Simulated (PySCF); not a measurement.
# C₄H₇FO: a tour of settings, part 2 of 2

PySCF 2.14.0. Atoms count from 0. The steps go on from the part before.

## 5. Indirect couplings: LDA/6-311G**

The job: settings as JSON, then the geometry in Å.

```
{"job": {"kind": "j", "xc": "LDA", "basis": "6-311G**", "scf": {"level_shift": 0.3}}, "charge": 0, "multiplicity": 1}
C     -2.429979     1.052297    -0.087474
C     -1.473918     0.152102     0.059410
F     -1.787417    -1.154987     0.222415
O     -0.164824     0.411365     0.063790
C      0.738860    -0.677360     0.235187
C      2.147630    -0.114456     0.204130
H     -2.182870     2.086229    -0.216213
H     -3.459422     0.755506    -0.078410
H      0.541800    -1.174558     1.192991
H      0.595292    -1.407334    -0.571111
H      2.276280     0.609604     1.003732
H      2.865778    -0.919086     0.330943
H      2.328402     0.381165    -0.745469
```

With the program's defaults for keys left out, this is: LDA/6-311G** indirect spin-spin coupling, non-relativistic, gas phase.

What it wrote:

```text
final grid: 105248 points
cycle   1  E = -329.0048482300  dE =  6.508e-01  |g| = 8.295e-01  |ddm| = 2.745e+00
cycle   2  E = -328.9990336006  dE =  5.815e-03  |g| = 9.500e-01  |ddm| = 8.885e-01
cycle   3  E = -329.1249722022  dE = -1.259e-01  |g| = 2.363e-01  |ddm| = 3.117e-01
cycle   4  E = -329.1354047899  dE = -1.043e-02  |g| = 6.771e-02  |ddm| = 1.180e-01
cycle   5  E = -329.1362035503  dE = -7.988e-04  |g| = 7.602e-03  |ddm| = 4.258e-02
cycle   6  E = -329.1362217613  dE = -1.821e-05  |g| = 4.508e-03  |ddm| = 1.126e-02
cycle   7  E = -329.1362257081  dE = -3.947e-06  |g| = 1.495e-03  |ddm| = 3.888e-03
cycle   8  E = -329.1362260937  dE = -3.857e-07  |g| = 7.070e-04  |ddm| = 1.463e-03
cycle   9  E = -329.1362261812  dE = -8.752e-08  |g| = 1.855e-04  |ddm| = 5.338e-04
cycle  10  E = -329.1362261909  dE = -9.623e-09  |g| = 6.983e-05  |ddm| = 2.419e-04
cycle  11  E = -329.1362261925  dE = -1.678e-09  |g| = 2.037e-05  |ddm| = 1.128e-04
cycle  12  E = -329.1362261928  dE = -2.392e-10  |g| = 6.643e-06  |ddm| = 5.030e-05
level shift removed, Fock matrix diagonalised once more
converged SCF energy = -329.1362261928

Indirect spin-spin couplings (Hz)
  i      j    bonds     total        FC       PSO       DSO        SD
  0 C    1 C    1     96.257   102.677    -6.711     0.291         -
  0 C    2 F    2     13.948    25.173   -17.722    -0.255     6.753
  0 C    3 O    2    -10.472   -11.364     0.868     0.024         -
  0 C    4 C    3      0.771     0.818     0.064    -0.111         -
  0 C    6 H    1    120.386   118.392     1.224     0.769         -
  0 C    7 H    1    122.670   120.669     1.224     0.776         -
  0 C    8 H    4     -0.245    -0.139     0.248    -0.354         -
  0 C    9 H    4     -0.245    -0.139     0.248    -0.354         -
  0 C   11 H    5      0.317     0.362     0.249    -0.294         -
  1 C    2 F    1   -358.852  -349.111   -15.485     1.066     4.678
  1 C    3 O    1     39.019    34.565     4.637    -0.182         -
  1 C    4 C    2     -0.901    -0.675    -0.211    -0.016         -
  1 C    5 C    3      4.740     4.728     0.093    -0.082         -
  1 C    6 H    2      5.237     6.544    -1.089    -0.219         -
  1 C    7 H    2     -0.682     0.647    -1.093    -0.236         -
  1 C    8 H    3      1.152     1.254    -0.108     0.005         -
  1 C    9 H    3      1.142     1.245    -0.107     0.005         -
  1 C   10 H    4     -0.251    -0.227     0.221    -0.244         -
  1 C   11 H    4      0.966     1.011     0.296    -0.342         -
  1 C   12 H    4     -0.250    -0.226     0.221    -0.244         -
  2 F    3 O    2     38.283    20.542    18.964     0.085    -1.308
  2 F    4 C    3     15.781    16.194    -0.947     0.151     0.382
  2 F    5 C    4     -0.704    -0.579     0.145    -0.247    -0.023
  2 F    6 H    3     31.702    35.555    -2.201    -2.358     0.707
  2 F    7 H    3      8.073    12.503    -3.169    -0.168    -1.092
  2 F    8 H    4      1.594     1.480    -0.640     0.921    -0.167
  2 F    9 H    4      1.571     1.457    -0.639     0.920    -0.167
  2 F   10 H    5      0.230     0.448     0.788    -0.974    -0.032
  2 F   11 H    5     -0.186    -0.059     0.666    -0.803     0.009
  2 F   12 H    5      0.236     0.456     0.788    -0.976    -0.032
  3 O    4 C    1     25.218    26.734    -1.369    -0.147         -
  3 O    5 C    2     -9.534    -9.606     0.090    -0.018         -
  3 O    6 H    3     -2.244    -2.480     0.266    -0.030         -
  3 O    7 H    3     -8.489    -8.819     0.032     0.298         -
  3 O    8 H    2     -1.197    -0.672    -0.580     0.055         -
  3 O    9 H    2     -1.204    -0.680    -0.579     0.055         -
  3 O   10 H    3     -1.855    -1.721    -0.058    -0.075         -
  3 O   11 H    3    -12.929   -12.989    -0.167     0.227         -
  3 O   12 H    3     -1.879    -1.745    -0.058    -0.076         -
  4 C    5 C    1     19.840    20.302    -0.663     0.201         -
  4 C    6 H    4      0.501     0.595     0.254    -0.349         -
  4 C    7 H    4      1.616     1.722     0.289    -0.395         -
  4 C    8 H    1    104.302   103.215     0.006     1.081         -
  4 C    9 H    1    104.340   103.252     0.006     1.081         -
  4 C   10 H    2     -4.105    -3.984    -0.004    -0.117         -
  4 C   11 H    2      3.574     3.540     0.138    -0.104         -
  4 C   12 H    2     -4.115    -3.995    -0.004    -0.116         -
  5 C    8 H    2     -0.572    -0.443     0.051    -0.180         -
  5 C    9 H    2     -0.560    -0.432     0.052    -0.180         -
  5 C   10 H    1     92.938    90.991     1.259     0.688         -
  5 C   11 H    1     91.082    89.041     1.387     0.654         -
  5 C   12 H    1     92.938    90.991     1.258     0.688         -
  6 H    7 H    2     -3.316    -3.241     3.499    -3.574         -
  6 H    8 H    5     -0.480    -0.210     1.022    -1.292         -
  6 H    9 H    5     -0.480    -0.210     1.023    -1.293         -
  7 H    8 H    5     -0.578    -0.307     0.950    -1.221         -
  7 H    9 H    5     -0.579    -0.307     0.950    -1.222         -
  7 H   10 H    6     -0.167     0.019     0.763    -0.948         -
  7 H   12 H    6     -0.167     0.019     0.763    -0.949         -
  8 H    9 H    2     -5.393    -5.327     1.649    -1.714         -
  8 H   10 H    3      3.436     3.508     0.289    -0.361         -
  8 H   11 H    3      1.351     1.401     0.335    -0.385         -
  8 H   12 H    3      9.581    10.046     2.344    -2.810         -
  9 H   10 H    3      9.595    10.061     2.344    -2.809         -
  9 H   11 H    3      1.370     1.419     0.333    -0.383         -
  9 H   12 H    3      3.411     3.483     0.293    -0.366         -
 10 H   11 H    2     -7.805    -7.610     2.529    -2.723         -
 10 H   12 H    2     -6.775    -6.623     2.405    -2.557         -
 11 H   12 H    2     -7.792    -7.597     2.531    -2.726         -
```

It took 35 s on 1 thread, shared host.

This basis has no tight s functions, so the Fermi-contact terms are rough.

A choice of the couplings up to four bonds, sorted by the number of bonds, with means over like pairs; isotopes 13C, 19F, 1H, 17O:

| pair | bonds | J (Hz) | Fermi contact (Hz) | dihedral (°) |
| --- | --- | --- | --- | --- |
| C1–F2 | 1 | -358.9 | -349.1 | – |
| C0–H7 | 1 | 122.7 | 120.7 | – |
| C0–H6 | 1 | 120.4 | 118.4 | – |
| C4–H8 | 1 | 104.3 | 103.2 | – |
| C0–C1 | 1 | 96.3 | 102.7 | – |
| C5–H10 | 1 | 92.3 | 90.3 | – |
| C1–O3 | 1 | 39.0 | 34.6 | – |
| O3–C4 | 1 | 25.2 | 26.7 | – |
| C4–C5 | 1 | 19.8 | 20.3 | – |
| F2–O3 | 2 | 38.3 | 20.5 | – |
| C0–F2 | 2 | 13.9 | 25.2 | – |
| C0–O3 | 2 | -10.5 | -11.4 | – |
| O3–C5 | 2 | -9.5 | -9.6 | – |
| H10–H11 | 2 | -7.5 | -7.3 | – |
| H8–H9 | 2 | -5.4 | -5.3 | – |
| C1–H6 | 2 | 5.2 | 6.5 | – |
| H6–H7 | 2 | -3.3 | -3.2 | – |
| C4–H10 | 2 | -1.5 | -1.5 | – |
| F2–H6 | 3 | 31.7 | 35.6 | 180 |
| F2–C4 | 3 | 15.8 | 16.2 | 0 |
| O3–H7 | 3 | -8.5 | -8.8 | -180 |
| F2–H7 | 3 | 8.1 | 12.5 | 0 |
| O3–H10 | 3 | -5.6 | -5.5 | – |
| H8–H10 | 3 | 4.8 | 5.0 | – |
| C1–C5 | 3 | 4.7 | 4.7 | -180 |
| O3–H6 | 3 | -2.2 | -2.5 | 0 |
| C1–H8 | 3 | 1.1 | 1.2 | -59 |
| C4–H7 | 4 | 1.6 | 1.7 | – |
| F2–H8 | 4 | 1.6 | 1.5 | – |

The spin-dipole term was solved for some atoms only; pairs without it lack that part.

The response was solved for the nuclei of C, F, H alone, so couplings that need other nuclei can be missing.

Quadrupole couplings from the field gradients of the same density:

| atom | isotope | eQq/h (MHz) | η |
| --- | --- | --- | --- |
| O3 | 17O | -10.8 | 0.68 |

## 6. Excited states and response: PW91/Sadlej pVTZ

The job, as its differences from that of step 5:

```diff
@@ -1,2 +1,2 @@
-{"job": {"kind": "j", "xc": "LDA", "basis": "6-311G**", "scf": {"level_shift": 0.3}}, "charge": 0, "multiplicity": 1}
+{"job": {"kind": "uv", "xc": "PW91", "basis": "Sadlej pVTZ", "nstates": 12, "ntriplets": 5, "tda": true}, "charge": 0, "multiplicity": 1}
 C     -2.429979     1.052297    -0.087474
```

Level: TDA PW91/Sadlej pVTZ, vertical, gas phase, core orbitals frozen in the response.

What it wrote:

```text
coarse grid: 10856 points
cycle   1  E = -331.4757634845  dE =  6.923e-01  |g| = 8.192e-01  |ddm| = 1.822e+01
cycle   2  E = -331.1746074031  dE =  3.012e-01  |g| = 1.445e+00  |ddm| = 5.254e+00
cycle   3  E = -331.6108209518  dE = -4.362e-01  |g| = 1.820e-01  |ddm| = 2.744e+00
cycle   4  E = -331.6181418396  dE = -7.321e-03  |g| = 7.303e-02  |ddm| = 5.302e-01
cycle   5  E = -331.6190241660  dE = -8.823e-04  |g| = 3.883e-02  |ddm| = 1.946e-01
cycle   6  E = -331.6193542261  dE = -3.301e-04  |g| = 8.680e-03  |ddm| = 1.049e-01
cycle   7  E = -331.6193681671  dE = -1.394e-05  |g| = 4.346e-03  |ddm| = 2.036e-02
cycle   8  E = -331.6193719790  dE = -3.812e-06  |g| = 5.478e-04  |ddm| = 7.250e-03
final grid: 105248 points
cycle   9  E = -331.6355321734  dE = -4.449e-05  |g| = 1.238e-02  |ddm| = 5.333e-01
cycle  10  E = -331.6354549857  dE =  7.719e-05  |g| = 2.304e-02  |ddm| = 1.124e-01
cycle  11  E = -331.6355612957  dE = -1.063e-04  |g| = 3.921e-03  |ddm| = 6.161e-02
cycle  12  E = -331.6355652080  dE = -3.912e-06  |g| = 6.834e-04  |ddm| = 8.978e-03
cycle  13  E = -331.6355652889  dE = -8.089e-08  |g| = 3.174e-04  |ddm| = 2.131e-03
cycle  14  E = -331.6355653124  dE = -2.352e-08  |g| = 5.356e-05  |ddm| = 8.905e-04
cycle  15  E = -331.6355653130  dE = -5.861e-10  |g| = 2.132e-05  |ddm| = 2.009e-04
converged SCF energy = -331.6355653130

Static polarisability (au): isotropic 61.329, principal 47.526 54.945 81.515

Singlet excitations
state   eV       nm        f      main configurations
  1   4.7342    261.9   0.01524   H->L 1.00
  2   5.3310    232.6   0.02228   H->L+2 1.00
  3   5.4818    226.2   0.00002   H->L+3 1.00
  4   5.5898    221.8   0.00206   H->L+4 1.00
  5   5.9788    207.4   0.00081   H->L+5 1.00
  6   6.1885    200.3   0.00001   H->L+6 1.00
  7   6.2824    197.4   0.26461   H->L+1 0.58, H->L+10 0.33
  8   6.5461    189.4   0.00500   H->L+7 0.99
  9   6.5970    187.9   0.00309   H->L+8 0.98
 10   6.7386    184.0   0.00134   H->L+9 0.99
 11   7.0280    176.4   0.00435   H->L+11 0.99
 12   7.2713    170.5   0.08407   H->L+10 0.48, H->L+14 0.36, H->L+1 0.11

Triplet excitations (Tamm-Dancoff, eV): 4.4512 4.6766 5.2501 5.4551 5.5369
```

Wall time 1.8 min (1 thread, shared host).

This run: HOMO -5.41 eV, LUMO -0.69 eV; lowest singlet 4.73 eV.

## 7. Side by side: electronic excitations

Excitations and ground-state properties, with basis size and wall time:

| run | lowest singlet (eV) | brightest (eV) | f | gap (eV) | α (Å³) | μ (D) | functions | time |
| --- | --- | --- | --- | --- | --- | --- | --- | --- |
| PBE0/cc-pVDZ | 7.26 | 7.55 | 0.517 | 7.83 | 7.17 | 1.66 | 119 | 71 s |
| PW91/Sadlej pVTZ | 4.73 | 6.28 | 0.265 | 4.72 | 9.09 | 1.69 | 207 | 1.8 min |

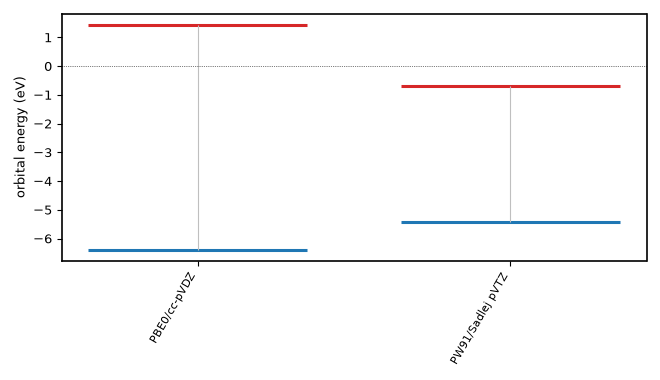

HOMO (blue) and LUMO (red) run by run.

## 8. Run by run: NMR shifts

Isotropic shieldings (ppm) of some atoms, chosen among heavy atoms and hydrogens apart, with basis size and wall time:

| run | C1 | C4 | C0 | C5 | H7 | H6 | O3 | functions | time |
| --- | --- | --- | --- | --- | --- | --- | --- | --- | --- |
| LDA/6-31G in cyclohexane | 40.7 | 135.8 | 136.9 | 183.9 | 28.96 | 29.03 | 208.5 | 68 | 15 s |
| PW91/pcSseg-1 | 9.2 | 114.4 | 121.5 | 164.5 | 28.17 | 28.29 | 190.1 | 137 | 44 s |

## 9. Summary of results

This closing draws on all 2 parts.

| quantity | value |
| --- | --- |
| lowest singlet (PBE0/cc-pVDZ) | 7.26 eV (171 nm), f = 0.010 |
| brightest single state of those computed | state 2, 7.55 eV, f = 0.517 |
| shieldings of C, H (LDA/6-31G, cyclohexane, a mean where the table joins atoms) | C1 40.7, C4 135.8, C0 136.9, C5 183.9, H8 27.9, H7 29.0, H6 29.0, H10 31.0 ppm and more |
| largest coupling of the table (LDA/6-311G**) | 1J(C,F) C1–F2, -358.9 Hz |
| range of the lowest singlet | 4.73 to 7.26 eV |
| range of the shielding of C1 | 9.2 to 40.7 ppm |

What this shows: Single values in the summary come from the first run of each kind that ended normally (PBE0/cc-pVDZ; LDA/6-31G; LDA/6-311G**), which need not be the best level. The first singlet state (HOMO→LUMO+1 0.93) lies at 7.26 eV and is weak; of the 6 states computed, the strongest absorption comes from state 2 at 7.55 eV. States above −ε(HOMO) lie where TDDFT describes them poorly and they hang on the basis; the brightest is among them. The basis of PBE0/cc-pVDZ has no diffuse functions, so Rydberg states are missing and the high states are unreliable. In the run at LDA/6-311G**, the largest coupling of the table is C1–F2, -358.9 Hz, of which the Fermi-contact term gives -349.1 Hz. Couplings across rotatable bonds belong to this one conformer; where others are populated, the observed values are averages. The lowest singlet runs from 4.73 eV (PW91/Sadlej pVTZ) to 7.26 eV (PBE0/cc-pVDZ), while the orbital gap spans 4.72 to 7.83 eV. The lowest state need not be the same one in every run. The runs solved for a few states only, so the brightest column depends on that window. In ppm, C1 moves most: its shielding spreads over 31.6 ppm, from 9.2 (PW91/pcSseg-1) to 40.7 (LDA/6-31G in cyclohexane). Couplings from bases without tight functions are rough.
